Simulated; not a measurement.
| atom | x (Å) | y (Å) | z (Å) |
| --- | --- | --- | --- |
| Ga | -0.7580 | 0.4044 | -3.1360 |
| Li | -0.7226 | -2.1694 | 1.1507 |
| N | -0.4610 | -0.4602 | -1.2378 |
| O | -0.6639 | -1.2206 | -0.3141 |

Geometry: PBE0-D3(BJ)/def2-SVP.

Theory: isolated molecule in a Gaussian basis; Kohn-Sham density functional theory, functional PBE0.

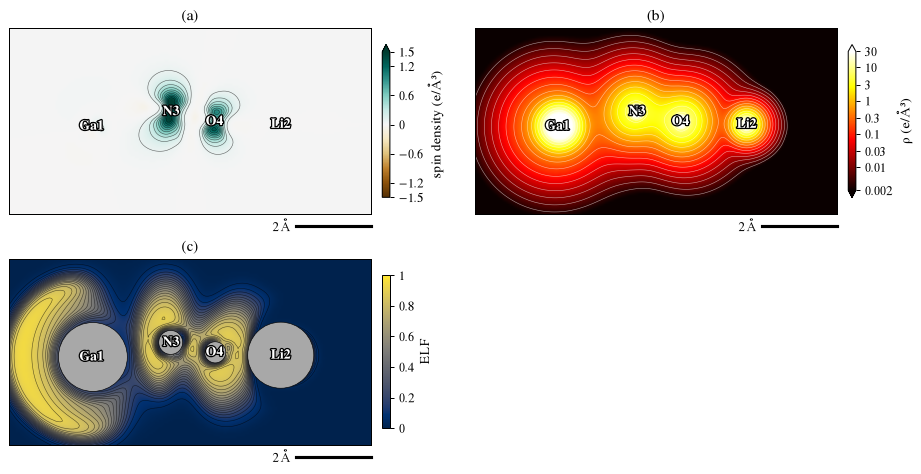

GaLiNO (SMILES [Li]/[O+]=[N]/[Ga]) (charge +1, triplet). (a) spin density; (b) total electron density; (c) ELF on the molecular plane. Grey discs cover the atomic cores in the ELF map.

Question: Read the bonding off the picture.

Answer: The section cuts through Ga, Li, N and O sites.
N–O (1.21 Å): the density is about 3.5 e/Å³ at the midpoint; the ELF peaks at about 0.85 between the atoms, as expected for a covalent bond.
Li–O (1.75 Å): ρ at the midpoint is about 0.52 e/Å³; the ELF peaks at about 0.85 in the valence shell of O, 0.6 Å from its nucleus, and falls to about 0.10 next to Li: a largely ionic contact.
Ga–N (2.11 Å): ρ is about 0.44 e/Å³ halfway; the ELF peaks at about 0.85 in the valence shell of N, 0.6 Å from its nucleus, and is about 0.20 at the midpoint.
The ELF also peaks beside N3, away from the bonds: non-bonding electrons, paired or unpaired.
The unpaired spin (2 electrons) lies mostly on N3 (about 1.2), O4 (about 0.6) and Ga1 (about 0.2), in electrons by Hirshfeld's partition.

Timing: the run behind this (4 atoms in its input) took 21 s of wall time on one thread of Intel Xeon at 2.5 GHz (Skylake/Cascade Lake). Command: `dft run input.yaml --threads 1 --pin off --max-ram 2610MiB --events-out events.jsonl --progress --plain --runs-dir runs`. The host was shared with other jobs. The program was a development build.
